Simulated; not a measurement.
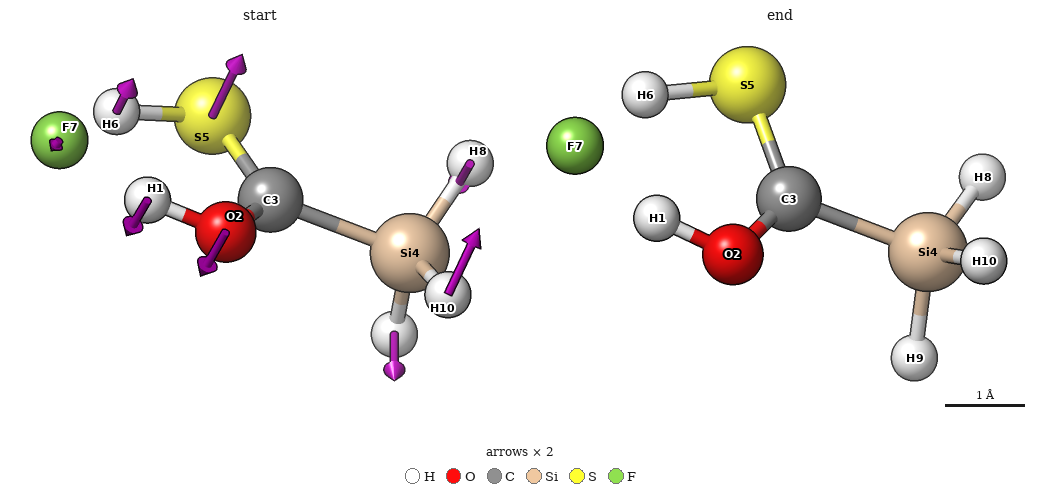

The structure of CH₅FOSSi before (left) and after (right) a constrained relaxation, at one scale. The purple arrows give the displacements, magnified 2 times.

The picture is a ball-and-stick view, seen from a free direction.

The reaction that was planned forms S5–H6, H1–F7 and breaks H1–O2, H6–F7 (atoms numbered from 1 in input order).

The calculation used RKS PBE0-D4/def2-SVP. Settings: held fixed: the distance between atoms 5 (S) and 6 (H), the distance between atoms 1 (H) and 7 (F), the distance between atoms 1 (H) and 2 (O), the distance between atoms 6 (H) and 7 (F), counting from 1; force threshold 0.04 eV/Å; at most 150 steps.

> Summarise the run.

After 13 accepted moves (14 points after the start) the energy has fallen by 1.47 kcal/mol. Largest force component left free by the constraints: 0.71 eV/Å at the start, 0.019 eV/Å at the end. The line search rejected the trial step at point 5 of the run, counted from 0. The forces were under the threshold at step 9 (counted from 0), but the run went on from there. The atom that moves furthest after the best rigid fit is S5 (0.58 Å). By element the largest moves are S 0.58 Å, H 0.49 Å, O 0.43 Å, F 0.11 Å, Si 0.03 Å, C 0.02 Å. Among the contacts that change: Si4–H10 1.457 → 1.489 Å, C3–S5 1.687 → 1.692 Å. Bond angles that change, for instance: H1–O2–C3 112.8° → 110.1°, H9–Si4–H10 113.4° → 110.8°, C3–Si4–H8 106.0° → 108.7°. Among other motions, groups turn about C3–Si4 by about 40°. The run took 63 s on 4 threads of Intel Xeon @ 2.50GHz, with other jobs on the host.
